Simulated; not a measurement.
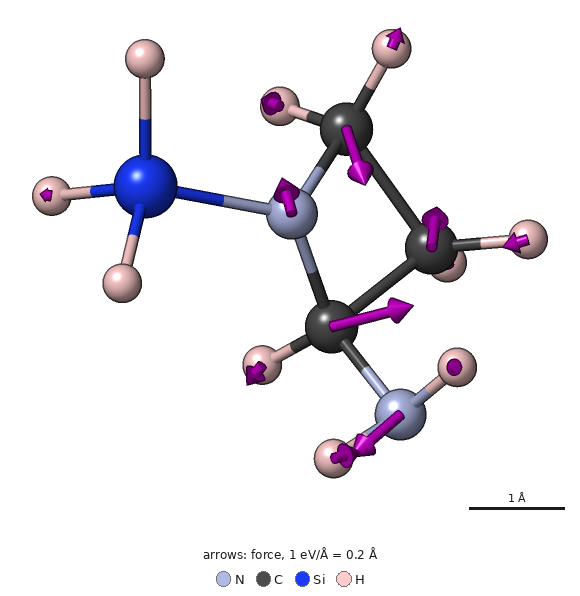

Starting geometry of C3H10N2Si with the computed forces as purple arrows. The picture is a ball-and-stick view, seen at a tilt.

The run was meant to prepare an end point of a later path (inversion) calculation, from a guessed geometry; whether the relaxed structure still is that end point isn't judged here.

All numbers below come from RHF/def2-SVP. Set-up: no spin polarisation; force threshold 0.015 eV/Å; at most 40 steps.

Question: Is this structure relaxed? If not, where do the atoms go?

Answer: It isn't relaxed: the largest force vector, on a C atom, is 5.11 eV/Å. The final displacements have little in common with the starting forces (cosine between the two patterns 0.27). The largest move after the best rigid fit is that of an H atom, 0.38 Å. Largest moves by element: H 0.38 Å, N 0.23 Å, C 0.12 Å, Si 0.06 Å. Near-neighbour distances that change, for instance: C–N 1.556 → 1.460 Å, H–N 1.053 → 1.004 Å, C–H 1.050 → 1.095 Å, C–H 1.125 → 1.090 Å. Bond angles that change, for instance: N–C–C 105.5° → 116.6°, N–C–H 117.2° → 107.3°, C–N–Si 122.3° → 131.0°. The energy falls by 0.936 eV in 9 accepted moves (10 points after the start). The largest force component goes from 4.8 to 0.0037 eV/Å. The line search rejected the trial step at point 4 of the run, counted from 0.

Timing: the run behind this (16 atoms in its input) took 33 s of wall time on 2 threads of Arm Neoverse V1, with a peak memory of 0.37 GiB. Launch command: `dft run input.yaml --threads 2 --pin off --max-ram 3072MiB --backend cpu --events-out ev --progress --plain --runs-dir out`. The host was shared with other jobs. The program was a development build.
